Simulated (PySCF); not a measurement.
Excited-state calculation of C$_{4}$H$_{3}$ClN$_{2}$

- system: C$_{4}$H$_{3}$ClN$_{2}$
- method: TDDFT PBE0/def2-SVPD, vertical, gas phase, core orbitals frozen in the response (PySCF 2.14.0)

The geometry comes from this level: GFN2-xTB.

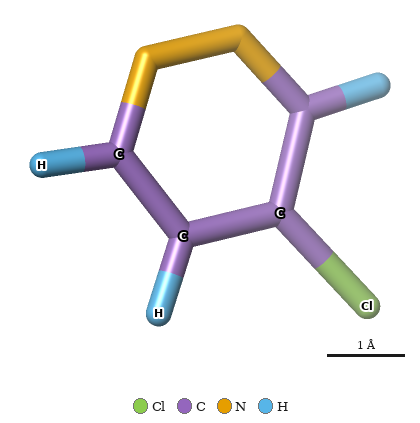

Fig. 1: The structure as given in the input (stick view, seen at a tilt).

**Summary**

- outcome: converged
- total energy: −723.112692 hartree
- HOMO: −6.97 eV
- LUMO: −1.83 eV
- dipole moment: 3.04 D
- mean polarisability: 71.11 a.u.
- lowest singlet excitation: 3.46 eV
- hardware: 1 CPU thread, shared host
- wall time: 22 s
- peak memory: 0.72 GiB

**Input file**
```
{"job": {"kind": "uv", "xc": "PBE0", "basis": "def2-SVPD", "nstates": 6, "ntriplets": 2}, "charge": 0, "multiplicity": 1}
Cl    -1.974388     1.847596    -0.015490
C     -0.789918     0.601250    -0.122174
C      0.560197     0.890230    -0.196747
C      1.420994    -0.203439    -0.280431
N      0.997373    -1.450954    -0.289555
N     -0.270305    -1.712196    -0.218765
C     -1.160145    -0.746759    -0.136716
H      0.927467     1.904022    -0.190684
H      2.491610    -0.071061    -0.342996
H     -2.194003    -1.054035    -0.081811
```

The first line tells a small driver script what to run in PySCF; the rest is the geometry in Å.

Launch command:
```bash
OMP_NUM_THREADS=1 python <driver script> task.json out
```

**Log**
```
coarse grid: 9952 points
cycle   1  E = -723.0110220605  dE =  1.306e+00  |g| = 3.056e-01  |ddm| = 7.802e+00
cycle   2  E = -722.9938545514  dE =  1.717e-02  |g| = 4.109e-01  |ddm| = 2.354e+00
cycle   3  E = -723.0327044121  dE = -3.885e-02  |g| = 1.138e-01  |ddm| = 1.494e+00
cycle   4  E = -723.0356161369  dE = -2.912e-03  |g| = 3.705e-02  |ddm| = 3.082e-01
cycle   5  E = -723.0359427342  dE = -3.266e-04  |g| = 1.000e-02  |ddm| = 1.148e-01
cycle   6  E = -723.0359652740  dE = -2.254e-05  |g| = 3.509e-03  |ddm| = 4.147e-02
cycle   7  E = -723.0359684696  dE = -3.196e-06  |g| = 7.906e-04  |ddm| = 8.354e-03
final grid: 94680 points
cycle   8  E = -723.1126849304  dE = -2.527e-05  |g| = 5.205e-03  |ddm| = 1.345e-01
cycle   9  E = -723.1126791343  dE =  5.796e-06  |g| = 7.132e-03  |ddm| = 5.159e-02
cycle  10  E = -723.1126918458  dE = -1.271e-05  |g| = 1.500e-03  |ddm| = 2.584e-02
cycle  11  E = -723.1126924038  dE = -5.580e-07  |g| = 3.436e-04  |ddm| = 3.702e-03
cycle  12  E = -723.1126924314  dE = -2.756e-08  |g| = 9.603e-05  |ddm| = 9.241e-04
cycle  13  E = -723.1126924331  dE = -1.681e-09  |g| = 5.089e-05  |ddm| = 3.237e-04
cycle  14  E = -723.1126924337  dE = -6.639e-10  |g| = 1.247e-05  |ddm| = 1.657e-04
```

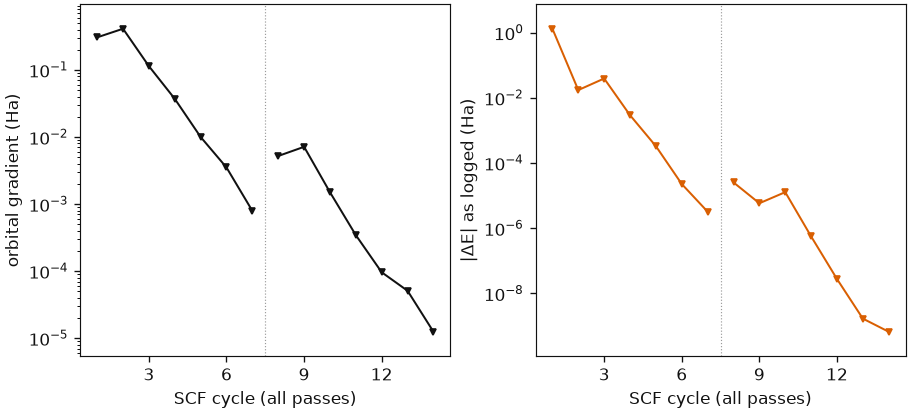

Fig. 2: Convergence of the self-consistent field: orbital gradient and size of the energy change against the SCF cycle. The dotted line marks the change from a coarse to the final integration grid. The first 7 cycles use a coarse grid, the final grid takes over at cycle 8, and the field converges after 14 cycles in all.

```
converged SCF energy = -723.1126924337

Static polarisability (au): isotropic 71.107, principal 43.561 73.957 95.803

Singlet excitations
state   eV       nm        f      main configurations
  1   3.4567    358.7   0.00347   H->L 0.99
  2   3.8814    319.4   0.00000   H->L+1 1.00
  3   5.5840    222.0   0.02503   H-1->L 0.50, H-1->L+1 0.23, H-2->L 0.14
  4   5.7824    214.4   0.00004   H-3->L 0.96
  5   6.0022    206.6   0.01957   H->L+2 0.52, H-1->L+1 0.22, H-1->L 0.14
  6   6.2129    199.6   0.08778   H->L+2 0.42, H-1->L 0.23, H-2->L 0.15

Triplet excitations (Tamm-Dancoff, eV): 2.6755 3.5001
```

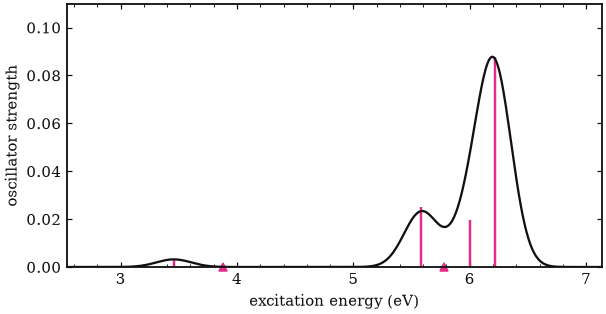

Fig. 3: Computed excitations as sticks (degenerate states added up, dark ones marked on the axis), with a Gaussian envelope of 0.35 eV full width at half maximum, scaled to the tallest. Of the 6 states the lowest lies at 3.46 eV (f = 0.003); the strongest line is at 6.21 eV, or 200 nm (f = 0.088).

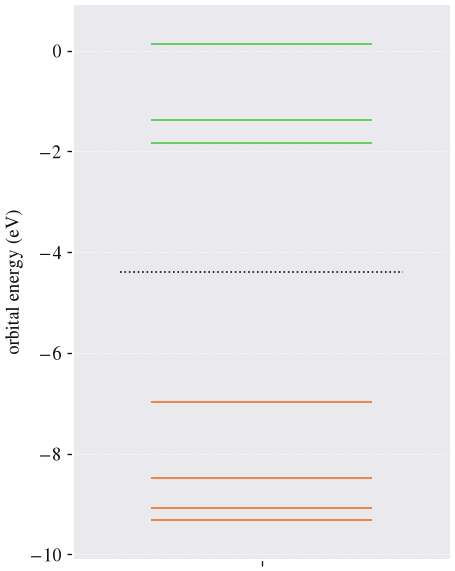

Fig. 4: Orbital energies near the frontier; the dotted line parts filled from empty levels, and levels within 0.02 eV of each other stand side by side. Highest filled −6.97 eV, lowest empty −1.83 eV, 5.14 eV apart.

Hardware used: one thread of Intel Xeon Platinum 8259CL. The machine was shared with other jobs.
